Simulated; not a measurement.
**ReS: magnetic states**

The task, for ReS: relax the cell, then find which magnetic order is lowest, then follow the energy without spin against volume.

Method: DFT r2SCAN, scalar-relativistic, plane waves, PAW.

## 1. Starting point

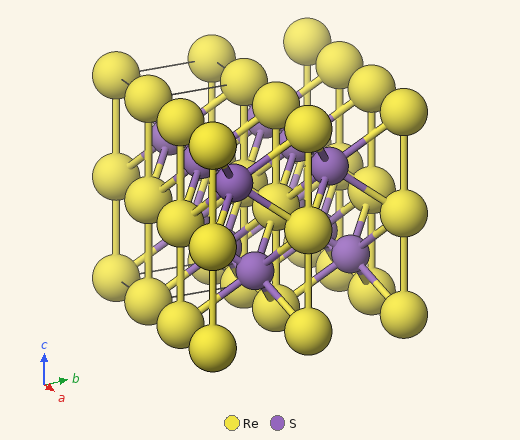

The starting structure, seen slightly off an axis (rhenium yellow, sulfur purple). 3×2×1 cells are drawn. Atoms on the faces are drawn again on the opposite ones.

As a file:

```
Re S
1.0
     3.37169    0.00000    0.00000
    -1.68585    2.91997    0.00000
     0.00000    0.00000    5.22612
Re S
2 2
Direct
  0.00000 0.00000 0.00000
  0.00000 0.00000 0.50000
  0.33333 0.66667 0.25000
  0.66667 0.33333 0.75000
```

This is a hypothetical structure, made by putting the elements on a prototype's sites.

## 2. A first look at the start

The input, input.yaml:

```yaml
crystal:
  lattice:
    - [3.3716900363, 0.0, 0.0]
    - [-1.6858450182, 2.9199692251, 0.0]
    - [0.0, 0.0, 5.2261195563]
  atoms:
    - { symbol: Re, position: [0.0, 0.0, 0.0], spin: 2.0 }
    - { symbol: Re, position: [0.0, 0.0, 0.5], spin: 2.0 }
    - { symbol: S, position: [0.3333333333, 0.6666666667, 0.25] }
    - { symbol: S, position: [0.6666666667, 0.3333333333, 0.75] }
basis:
  ecutwfc: 500
kpoints:
  mp_grid: { grid: [6, 6, 4] }
hamiltonian:
  xc: r2scan
scf:
  occupations: { method: gaussian, width: 0.1 }
  lower_state_search: "off"
output:
  forces: true
  stress: true
  eigenvalues: true
  populations: true
magnetization:
  spin_polarized: true
```

The run is started by

```console
$ dft run input.yaml --threads 1 --pin off --max-ram 2560MiB --backend cpu --events-out ev --progress --plain --runs-dir out
```

What it wrote, shortened:

```text
[...]
this state was not tested for a lower state beside it, because the mixer in use, unlike msr1, does not test its closes by its own steps (another_mixer; see scf.mixing.algorithm and scf.lower_state_search)
SCF converged after 22 iterations
Magnetization: 0.0000 μB (21.0000 up, 21.0000 down)
Absolute magnetization: 0.0000 μB (∫|ρ↑−ρ↓|, with the PAW one-centre terms)
Spin contamination: 0.0000 ħ² per cell (⟨S²⟩ above its minimum at these occupations)
Per-site moments (μB) at R_I (Å): [(4.4001223016296436e-6, 0.9670861336767133), (4.400122301640593e-6, 0.9670861336767133), (-3.6390275123988523e-7, 0.9670861336767133), (-3.639027512674903e-7, 0.9670861336767133)]
[...]
--- Forces (eV/Å), atoms counted from 1 ---
  atom   1  Re     0.00000000     0.00000000    -0.00000000
  atom   2  Re     0.00000000    -0.00000000     0.00000000
  atom   3  S      0.00000000    -0.00000000     0.00000000
  atom   4  S     -0.00000000     0.00000000    -0.00000000
[...]
--- Stress (GPa, compression-positive) ---
       40.838098       0.000000      -0.000000
        0.000000      40.838098      -0.000000
       -0.000000      -0.000000      45.626946
  P = ⅓ Tr σ = 42.4344 GPa (424.344 kbar)
--- Band table (eV; the first three rows and the last of 42) ---
[...]
--- Löwdin populations: 4 sites ---
  site symbol       q [e]    m [muB]
     0     Re     14.9101     0.0000
     1     Re     14.9101     0.0000
     2      S      5.8264    -0.0000
     3      S      5.8264    -0.0000
  spilling = 0.012548 (of n_electrons = 42.000000)
```

It took 42 s on 1 thread of AMD EPYC (Zen 3), shared host; peak memory 0.48 GiB.

Per atom:

```csv
atom,Löwdin electrons
Re1,14.91
Re2,14.91
S3,5.83
S4,5.83
```

The Löwdin counts miss 0.53 of the 42 electrons, which the atomic orbitals do not span, so they are no charges.

The probe gives pressure 42.4 GPa, largest force 0.00 eV/Å, gap on this mesh none (metal). Stress or forces are large, so a loose relaxation on a coarse mesh comes first.

## 3. A loose first relaxation

The input, input.yaml:

```yaml
crystal:
  lattice:
    - [3.3716900363, 0.0, 0.0]
    - [-1.6858450182, 2.9199692251, 0.0]
    - [0.0, 0.0, 5.2261195563]
  atoms:
    - { symbol: Re, position: [0.0, 0.0, 0.0] }
    - { symbol: Re, position: [0.0, 0.0, 0.5] }
    - { symbol: S, position: [0.3333333333, 0.6666666667, 0.25] }
    - { symbol: S, position: [0.6666666667, 0.3333333333, 0.75] }
basis:
  ecutwfc: 500
kpoints:
  mp_grid: { grid: [6, 6, 4] }
hamiltonian:
  xc: r2scan
scf:
  occupations: { method: gaussian, width: 0.1 }
output:
  forces: true
  stress: true
  eigenvalues: true
relax:
  adjacent_minimum: "off"
  f_tol: 0.05
  max_steps: 80
  cell: { stress_tol: 0.5 }
```

The run is started by

```console
$ dft run input.yaml --threads 1 --pin off --max-ram 2560MiB --backend cpu --events-out ev --progress --plain --runs-dir out
```

What it wrote:

```text
Warning: RAYON_NUM_THREADS=1 ignored (pool sized by the plan → 1); use --threads N
Engine: dft, x86_64-unknown-linux-gnu
Pseudopotentials: kind: paw
Pseudopotential: Re, paw, valence charge 15, recommended cutoff 500 eV (meta_gga), Re.paw
Pseudopotential: S, paw, valence charge 6, recommended cutoff 500 eV (meta_gga), S.paw
Functional definition: r2SCAN
  parameter k0 = 0.174
  parameter k1 = 0.065
  parameter a1 = 4.9479
  exchange = r2scan_x(k0 = k0, k1 = k1, a1 = a1)
  correlation = r2scan_c
Crystal: 4 atoms, lattice volume = 51.452 Å³
Basis set: ecut = 500 eV, 1339 PW (Γ), exchange–correlation on 100×100×160 points (64 copies of the dense FFT grid, shifted against one another)
Bands: 26, of which v1, the nominal top of the filled ones, is band 21 counted from 1 (20 counted from 0)
Symmetry: 24 space group operations
Space group: P63/mmc (ITA 194), of the structure as read, at distance tolerance 3.7e-5 Å
k-points: 21 of 144
Non-local potential: Re, projectors of the file, l = 0: 3, l = 1: 2, l = 2: 2, l = 3: 1
Non-local potential: S, projectors of the file, l = 0: 2, l = 1: 2, l = 2: 2
PAW form: soft (Blöchl's): semilocal exchange-correlation on the pseudo side does not see the compensation charge
PAW frozen core: Re, regenerated for the run's functional (the file was generated under x = pbe(κ = 0.804, μ = 0.2195149727645171), c = pbe(β = 0.06672455060314922))
PAW frozen core: S, regenerated for the run's functional (the file was generated under x = pbe(κ = 0.804, μ = 0.2195149727645171), c = pbe(β = 0.06672455060314922))
PAW one-centre angular grid: Re, 590 points (default); XC on 160 Gauss nodes
PAW one-centre angular grid: S, 302 points (default); XC on 160 Gauss nodes
Initial density: superposition of atomic densities (neutral atoms: chi_scale 0, normalization atom), corrected by the library's trained network
Initial wavefunctions: pseudopotential atomic-orbital guess
Functional: x = r2scan, c = r2scan; τ floored in thin density (d = 2e-4 eV/Å³)
SCF iter   1: F=—  HF=-23570.640610 eV  |F-HF|=—  |Δ(HF+E_count)|=         —  Δρ=1.56e-2  dr2=7.50e-2  dr2_τ=2.88e-1  ethr=1.77e-3  ⟨swp⟩=5.9  Hψ=2573  notcnv=0
preconditioner: auto → Resta (q_TF=auto, 2.638 Å⁻¹)  ε∞=8.8  [insulator: Δε(μ)=0.107 eV  Ē_g=9.428 eV  σ=0.100 eV  W_gap=0.54  n_scr=22 (ndim 8)  ℏωp=26.4 eV  f_vac=0.000  D(μ)=3.39/eV (n_scr^D=34)  ε∞_Penn≈8.8]
SCF iter   2: F=—  HF=-23570.841634 eV  |F-HF|=—  |Δ(HF+E_count)|=   2.01e-1  Δρ=9.72e-3  dr2=1.73e-2  dr2_τ=2.63e-3  ethr=1.79e-4  ⟨swp⟩=2.0  Hψ=1053  notcnv=0  defer=12
preconditioner: auto → Kerker (q_TF=auto, 2.638 Å⁻¹)  [metal: Δε(μ)=0.093 eV  Ē_g=9.441 eV  σ=0.100 eV  W_gap=0.47  n_scr=22 (ndim 8)  ℏωp=26.4 eV  f_vac=0.000  D(μ)=3.57/eV (n_scr^D=34)]
SCF iter   3: F=—  HF=-23570.849507 eV  |F-HF|=—  |Δ(HF+E_count)|=   7.87e-3  Δρ=3.15e-3  dr2=2.23e-3  dr2_τ=2.59e-4  ethr=4.11e-5  ⟨swp⟩=2.5  Hψ=917  notcnv=0  defer=12
SCF iter   4: F=—  HF=-23570.850667 eV  |F-HF|=—  |Δ(HF+E_count)|=   1.16e-3  Δρ=4.04e-4  dr2=7.38e-5  dr2_τ=4.77e-6  ethr=5.32e-6  ⟨swp⟩=2.0  Hψ=813  notcnv=0  defer=12
SCF iter   5: F=—  HF=-23570.850709 eV  |F-HF|=—  |Δ(HF+E_count)|=   4.25e-5  Δρ=9.80e-5  dr2=2.98e-6  dr2_τ=7.46e-7  ethr=1.76e-7  ⟨swp⟩=2.0  Hψ=890  notcnv=0  defer=12
SCF iter   6: F=-23570.850711 eV  HF=-23570.850711 eV  |F-HF|=7.15e-8  |Δ(HF+E_count)|=   1.83e-6  Δρ=1.95e-5  dr2=9.39e-8  dr2_τ=1.05e-8  ethr=2.38e-10  ⟨swp⟩=6.9  Hψ=2936  notcnv=0
SCF 1 converged in 6 iterations: F = -23570.850711 eV  dr2 = 9.39e-8
relax step   1: F+E_penalty+E_count = -23570.85071117 eV  Δ(F+E_penalty+E_count) = +0.000e0 eV  max|allowed force component| = 3.585e-17 eV/Å  Δτ_max = 0.0000 Å  P = +42.434 GPa  Ω = 51.452 Å³  (6 SCF iters, dr2 threshold 1.00e-7 eV, accepted)
Crystal: 4 atoms, lattice volume = 58.694 Å³
Basis set: ecut = 500 eV, 1483 PW (Γ), exchange–correlation on 100×100×160 points (64 copies of the dense FFT grid, shifted against one another)
Initial density: handed on by an earlier stage of this run
Initial wavefunctions: those handed on with the density
iter 1 solved again at ethr=2.20e-4 eV; its pass at ethr=3.10e-3 eV (dr2=9.24e-2 eV) is discarded
SCF iter   1: F=—  HF=-23570.703631 eV  |F-HF|=—  |Δ(HF+E_count)|=         —  Δρ=1.15e-2  dr2=9.48e-2  dr2_τ=1.28e0  ethr=2.20e-4  ⟨swp⟩=1.4  Hψ=2909  notcnv=0
preconditioner: auto → Kerker (q_TF=auto, 2.580 Å⁻¹)  [metal: Δε(μ)=0.094 eV  Ē_g=8.391 eV  σ=0.100 eV  W_gap=0.42  n_scr=22 (ndim 8)  ℏωp=24.7 eV  f_vac=0.001  D(μ)=4.78/eV (n_scr^D=54)]
SCF iter   2: F=—  HF=-23571.703486 eV  |F-HF|=—  |Δ(HF+E_count)|=    1.00e0  Δρ=6.35e-3  dr2=2.88e-2  dr2_τ=2.71e-3  ethr=2.20e-4  ⟨swp⟩=2.0  Hψ=1088  notcnv=0
SCF iter   3: F=—  HF=-23571.700119 eV  |F-HF|=—  |Δ(HF+E_count)|=   3.37e-3  Δρ=3.75e-3  dr2=1.14e-2  dr2_τ=1.06e-4  ethr=6.85e-5  ⟨swp⟩=1.0  Hψ=578  notcnv=0
SCF iter   4: F=—  HF=-23571.698603 eV  |F-HF|=—  |Δ(HF+E_count)|=   1.52e-3  Δρ=8.90e-4  dr2=3.75e-4  dr2_τ=3.96e-5  ethr=2.71e-5  ⟨swp⟩=2.1  Hψ=781  notcnv=0
SCF iter   5: F=—  HF=-23571.698680 eV  |F-HF|=—  |Δ(HF+E_count)|=   7.70e-5  Δρ=2.87e-4  dr2=5.40e-5  dr2_τ=1.27e-5  ethr=8.93e-7  ⟨swp⟩=2.8  Hψ=961  notcnv=0
SCF iter   6: F=—  HF=-23571.698685 eV  |F-HF|=—  |Δ(HF+E_count)|=   4.45e-6  Δρ=1.22e-4  dr2=9.64e-6  dr2_τ=3.93e-7  ethr=1.29e-7  ⟨swp⟩=2.4  Hψ=774  notcnv=0
SCF iter   7: F=—  HF=-23571.698684 eV  |F-HF|=—  |Δ(HF+E_count)|=   7.05e-7  Δρ=4.02e-5  dr2=1.07e-6  dr2_τ=3.63e-8  ethr=2.30e-8  ⟨swp⟩=2.4  Hψ=766  notcnv=0
SCF iter   8: F=-23571.698684 eV  HF=-23571.698684 eV  |F-HF|=3.89e-8  |Δ(HF+E_count)|=   1.06e-7  Δρ=1.06e-5  dr2=7.79e-8  dr2_τ=2.76e-9  ethr=9.52e-10  ⟨swp⟩=5.4  Hψ=2068  notcnv=0
SCF 2 converged in 8 iterations: F = -23571.698684 eV  dr2 = 7.79e-8
relax step   2: F+E_penalty+E_count = -23571.69868373 eV  Δ(F+E_penalty+E_count) = -8.480e-1 eV  max|allowed force component| = 1.503e-17 eV/Å  Δτ_max = 0.0000 Å  P = +0.289 GPa  Ω = 58.694 Å³  energy of the carried Pulay correction = -1.764e-3 eV  (8 SCF iters, dr2 threshold 4.00e-7 eV, accepted)
Crystal: 4 atoms, lattice volume = 59.091 Å³
Basis set: ecut = 500 eV, 1519 PW (Γ), exchange–correlation on 100×100×160 points (64 copies of the dense FFT grid, shifted against one another)
iter 1 solved again at ethr=3.05e-5 eV; its pass at ethr=3.10e-3 eV (dr2=1.28e-2 eV) is discarded
SCF iter   1: F=—  HF=-23571.722347 eV  |F-HF|=—  |Δ(HF+E_count)|=         —  Δρ=5.59e-3  dr2=1.39e-2  dr2_τ=5.43e-2  ethr=3.05e-5  ⟨swp⟩=1.9  Hψ=2960  notcnv=0
preconditioner: auto → Kerker (q_TF=auto, 2.577 Å⁻¹)  [metal: Δε(μ)=0.078 eV  Ē_g=8.387 eV  σ=0.100 eV  W_gap=0.40  n_scr=22 (ndim 8)  ℏωp=24.6 eV  f_vac=0.000  D(μ)=3.36/eV (n_scr^D=34)]
SCF iter   2: F=—  HF=-23571.751092 eV  |F-HF|=—  |Δ(HF+E_count)|=   2.87e-2  Δρ=3.26e-3  dr2=3.14e-3  dr2_τ=3.83e-4  ethr=3.05e-5  ⟨swp⟩=2.0  Hψ=909  notcnv=0
SCF iter   3: F=—  HF=-23571.752117 eV  |F-HF|=—  |Δ(HF+E_count)|=   1.03e-3  Δρ=1.01e-3  dr2=4.53e-4  dr2_τ=5.61e-5  ethr=7.48e-6  ⟨swp⟩=2.3  Hψ=812  notcnv=0
SCF iter   4: F=—  HF=-23571.752166 eV  |F-HF|=—  |Δ(HF+E_count)|=   4.93e-5  Δρ=2.29e-4  dr2=2.85e-5  dr2_τ=5.18e-6  ethr=1.08e-6  ⟨swp⟩=3.0  Hψ=985  notcnv=0
SCF iter   5: F=—  HF=-23571.752174 eV  |F-HF|=—  |Δ(HF+E_count)|=   7.52e-6  Δρ=9.73e-5  dr2=5.54e-6  dr2_τ=4.55e-7  ethr=6.79e-8  ⟨swp⟩=2.5  Hψ=779  notcnv=0
SCF iter   6: F=-23571.752174 eV  HF=-23571.752174 eV  |F-HF|=3.40e-8  |Δ(HF+E_count)|=   2.55e-7  Δρ=2.22e-5  dr2=2.93e-7  dr2_τ=1.35e-8  ethr=9.52e-10  ⟨swp⟩=3.8  Hψ=2451  notcnv=0
the search or the solves at the SCF's close seem to have found levels that the self-consistency loop had missed (the run counts 1). By its estimate they hold under 1e-12 electrons; where the run keeps them, the occupations were computed again with them
SCF 3 converged in 6 iterations: F = -23571.752174 eV  dr2 = 2.93e-7
relax step   3: F+E_penalty+E_count = -23571.75217416 eV  Δ(F+E_penalty+E_count) = -5.349e-2 eV  max|allowed force component| = 1.156e-17 eV/Å  Δτ_max = 0.0000 Å  P = +0.672 GPa  Ω = 59.091 Å³  energy of the carried Pulay correction = -1.874e-3 eV  (6 SCF iters, dr2 threshold 4.00e-7 eV, accepted)
[... 11 lines left out ...]
relax step   4: F+E_penalty+E_count = -23571.79906510 eV  Δ(F+E_penalty+E_count) = -4.689e-2 eV  max|allowed force component| = 2.197e-17 eV/Å  Δτ_max = 0.0000 Å  P = +1.275 GPa  Ω = 60.055 Å³  energy of the carried Pulay correction = -2.136e-3 eV  (7 SCF iters, dr2 threshold 4.00e-7 eV, accepted)
[... 11 lines left out ...]
relax step   5: F+E_penalty+E_count = -23571.79888701 eV  Δ(F+E_penalty+E_count) = +1.781e-4 eV  max|allowed force component| = 1.619e-17 eV/Å  Δτ_max = 0.0000 Å  P = -0.066 GPa  Ω = 59.946 Å³  energy of the carried Pulay correction = -2.095e-3 eV  (6 SCF iters, dr2 threshold 4.00e-7 eV, rejected (line search))
[... 12 lines left out ...]
relax step   6: F+E_penalty+E_count = -23571.80561296 eV  Δ(F+E_penalty+E_count) = -6.548e-3 eV  max|allowed force component| = 8.095e-18 eV/Å  Δτ_max = 0.0000 Å  P = +0.006 GPa  Ω = 60.188 Å³  energy of the carried Pulay correction = -2.158e-3 eV  (7 SCF iters, accepted)
Basis set: ecut = 500 eV, 1531 PW (Γ), exchange–correlation on 108×108×160 points (64 copies of the dense FFT grid, shifted against one another)
Initial wavefunctions: pseudopotential atomic-orbital guess (no wavefunctions were taken with the density)
iter 1 solved again at ethr=1.97e-7 eV; its pass at ethr=3.10e-3 eV (dr2=8.28e-5 eV) is discarded
SCF iter   1: F=—  HF=-23571.808390 eV  |F-HF|=—  |Δ(HF+E_count)|=         —  Δρ=3.49e-4  dr2=9.54e-6  dr2_τ=8.59e-5  ethr=1.97e-7  ⟨swp⟩=3.9  Hψ=3873  notcnv=0
preconditioner: auto → Resta (q_TF=auto, 2.569 Å⁻¹)  ε∞=9.7  [insulator: Δε(μ)=0.208 eV  Ē_g=8.283 eV  σ=0.100 eV  W_gap=0.85  n_scr=22 (ndim 8)  ℏωp=24.4 eV  f_vac=0.000  D(μ)=1.77/eV (n_scr^D=8)  ε∞_Penn≈9.7]
SCF iter   2: F=—  HF=-23571.808404 eV  |F-HF|=—  |Δ(HF+E_count)|=   1.46e-5  Δρ=1.81e-4  dr2=2.48e-6  dr2_τ=2.50e-6  ethr=2.27e-8  ⟨swp⟩=2.3  Hψ=998  notcnv=0
SCF iter   3: F=—  HF=-23571.808406 eV  |F-HF|=—  |Δ(HF+E_count)|=   2.18e-6  Δρ=1.03e-5  dr2=1.92e-8  dr2_τ=8.89e-9  ethr=5.91e-9  ⟨swp⟩=2.0  Hψ=981  notcnv=0
SCF iter   4: F=-23571.808406 eV  HF=-23571.808406 eV  |F-HF|=2.87e-10  |Δ(HF+E_count)|=   2.98e-8  Δρ=2.49e-6  dr2=1.63e-9  dr2_τ=1.41e-9  ethr=9.52e-12  ⟨swp⟩=5.8  Hψ=2304  notcnv=0
SCF 7 converged in 4 iterations: F = -23571.808406 eV  dr2 = 1.63e-9
relax step   7: F+E_penalty+E_count = -23571.80840642 eV  Δ(F+E_penalty+E_count) = -2.793e-3 eV  max|allowed force component| = 9.252e-18 eV/Å  Δτ_max = 0.0000 Å  P = +0.016 GPa  Ω = 60.188 Å³  stress off target by 1.25e-1 GPa  SCF on the basis re-selected at this cell (its energy is not comparable with the rows above)  (4 SCF iters)
basis re-selected at this cell: Δ(F+E_penalty+E_count) = -2.793e-3 eV, ΔP = +0.010 GPa vs the last step (what re-selecting the basis moved, of the pressure what is left beyond the Pulay correction that the steps carried, after the strain that the cell walked since its last selection, with what the two solves' SCF thresholds leave and, on support functions, any second-order correction that the steps lacked; it is no measure of the basis error at this ecutwfc). The dense FFT grid was sized anew with the basis: this SCF ran on 27×27×40 points, the steps before it on 25×25×40, so part of this shift can come from that change (see relax.cell in the input reference). This SCF's stress stands 1.25e-1 GPa from its target on what of the cell is left free (relax.cell.stress_tol is 5.00e-1 GPa) and its largest allowed force component is 9.25e-18 eV/Å (relax.f_tol is 5.00e-2 eV/Å): within both
SCF converged after 4 iterations
Free energy (F): -23571.808406 eV
Harris-Foulkes:  -23571.808406 eV  (|F-HF|=2.87e-10)
Internal energy: -23571.799560 eV  (E = F + TS)
E sigma→0 (E₀):  -23571.803983 eV
Entropy (-TS):   -0.008847 eV (-2.212 meV/atom)
Fermi energy:    17.569449 eV
--- Per-component energies (eV) ---
  E_band       = -277.044258
  E_kinetic    = 1307.766774
  E_local      = -2396.039338  (includes V_loc(G=0)·N_el)
  E_nonlocal   = 160.772526
  E_hartree    = 886.526807
  E_xc         = -957.440959
  E_vxc        = -870.941054  (∫ρ·V_xc dr)
  E_paw        = -18599.806795  (= ΣΔE_a)
  E_vpaw       = -295.893702  (= ΣTr[D̂ρ^β])
  E_aug_tail   = -0.000069  (compensation charges beyond the density's cutoff)
  E_vtau       = 44.237869  (kinetic-family band-sum trace: ∫τ·v_τ [+ j·A + Jᵃ·Aᵃ] dr)
  E_ewald      = -3972.417230
  E_core_change = -1.161275  (= ΣΔE_core)
  E_smearing   = -0.008847  (= −TS)
  E_closure    = 0.000000  (closes the sum)
  Σ components = -23571.808406   (vs F -23571.808406, Δ=0.00e0)
--- Forces (eV/Å), atoms counted from 1 ---
  atom   1  Re     0.00000000    -0.00000000     0.00000000
  atom   2  Re     0.00000000     0.00000000     0.00000000
  atom   3  S     -0.00000000    -0.00000000     0.00000000
  atom   4  S      0.00000000     0.00000000     0.00000000
  max |Σ_I F_I| component: 6.31e-30 eV/Å
--- Stress (GPa, compression-positive) ---
       -0.038949       0.000000      -0.000000
        0.000000      -0.038949       0.000000
       -0.000000       0.000000       0.124881
  P = ⅓ Tr σ = 0.0157 GPa (0.157 kbar)
--- Band table (eV; the first three rows and the last of 21) ---
  k-point 0: bands = ["-64.5859", "-64.4852", "-26.7512", "-25.8961", "-25.8961", "-25.7443", "-25.7443", "-25.4646", "-0.0805", "2.7144", "8.3430", "9.7489", "9.7489", "11.7589", "13.7993", "13.7993", "13.9482", "13.9482", "15.0586", "15.2844", "15.2844", "18.9914", "18.9914", "19.8433", "20.7831", "22.7832"]
  k-point 1: bands = ["-64.5712", "-64.5000", "-26.5737", "-25.8742", "-25.8742", "-25.7668", "-25.7668", "-25.6649", "0.2288", "2.1244", "9.2463", "10.0930", "10.0930", "12.2662", "12.5764", "12.5764", "14.2087", "14.2087", "14.2737", "16.3243", "16.3243", "18.4264", "18.4264", "18.6490", "21.9241", "21.9241"]
  k-point 2: bands = ["-64.5357", "-64.5357", "-26.1307", "-26.1307", "-25.8208", "-25.8208", "-25.8208", "-25.8208", "1.0608", "1.0608", "11.0791", "11.0791", "11.0791", "11.0791", "11.1457", "11.1457", "15.3463", "15.3463", "15.3463", "15.3463", "15.7030", "15.7030", "19.9713", "19.9713", "19.9713", "19.9713"]
  k-point 20: bands = ["-64.5342", "-64.5342", "-26.1198", "-26.1198", "-25.8632", "-25.8632", "-25.8596", "-25.8596", "1.9291", "1.9291", "9.5794", "9.5794", "10.2204", "10.2204", "11.4346", "11.4346", "15.7839", "15.7839", "15.8171", "15.8171", "17.7845", "17.7845", "18.3651", "18.3651", "21.9317", "21.9317"]
--- Relaxed structure (6 steps of the walk, 5 accepted, 1 SCFs on fresh bases) ---
  F+E_penalty+E_count = -23571.80840642 eV   max|allowed force component| = 9.252e-18 eV/Å   (the final SCF, on the basis selected at the relaxed cell)
  cell:  # Å, volume = 60.1879 Å³
    - [3.669987136265025, 3.14214095772982e-11, 2.7934422128777043e-33]
    - [-1.8349935681597245, 3.178302091551903, -1.5983204331560346e-33]
    - [1.8040980958372257e-33, -5.412294287511675e-34, 5.1599990559789894]
  atoms:
    - { symbol: Re, position: [-1.9233820317429944e-33, -1.4831781841435568e-34, -6.089128372380829e-34] }
    - { symbol: Re, position: [-1.4114070798012081e-33, 7.750829828519207e-34, 0.49999999999999994] }
    - { symbol: S, position: [0.3333333333333333, 0.6666666666666665, 0.24999999999999997] }
    - { symbol: S, position: [0.6666666666666666, 0.3333333333333333, 0.75] }
```

Wall time 61 s (1 thread of AMD EPYC (Zen 3), shared host); peak memory 0.49 GiB.

The steps of the relaxation:

```
step  E - E(step 1) (eV/cell)  largest force component (eV/Å)  pressure (GPa)  volume (Å³)
   1                   0.0000                          0.0000           42.43        51.45
   2                  -0.8480                          0.0000            0.29        58.69
   3                  -0.9015                          0.0000            0.67        59.09
   4                  -0.9484                          0.0000            1.28        60.05
   5                  -0.9482                          0.0000           -0.07        59.95
   6                  -0.9549                          0.0000            0.01        60.19
   7                  -0.9577                          0.0000            0.02        60.19
```

Step 1 is the start. Step 7 repeats the geometry before it on a plane-wave basis chosen anew for that cell, so its energy need not be comparable with the rows above. Step 5 was tried and not accepted.

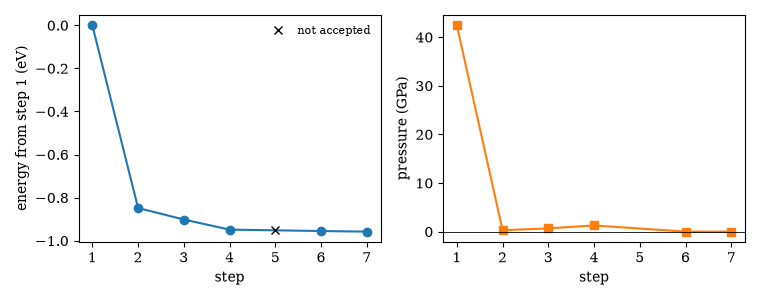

Energy and pressure along the relaxation.

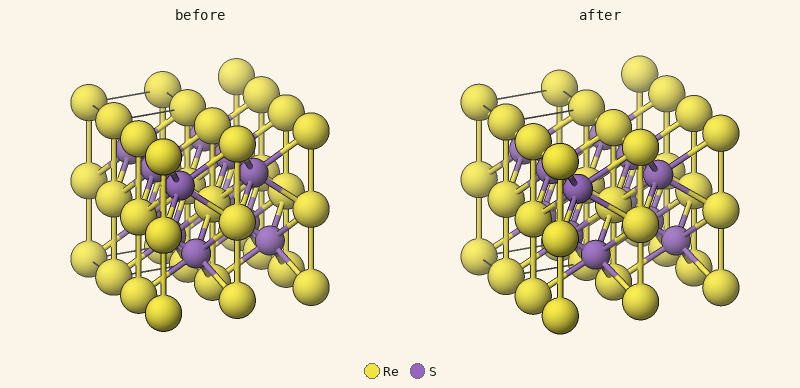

The structure before (left) and after (right) the relaxation, drawn at the same scale.

|  | before | after | change |
| --- | --- | --- | --- |
| a (Å) | 3.372 | 3.670 | +8.8 % |
| b (Å) | 3.372 | 3.670 | +8.8 % |
| c (Å) | 5.226 | 5.160 | -1.3 % |
| volume (Å³/atom) | 12.86 | 15.05 | +17.0 % |
| shortest distance (Å) | 2.344 | 2.481 | +5.8 % |
| space group (0.01 Å) | P6_3/mmc | P6_3/mmc | same |

Forces and stress were held to the start's 24 operations: a distortion of lower symmetry was not tested.

[end of part 1 of 3]
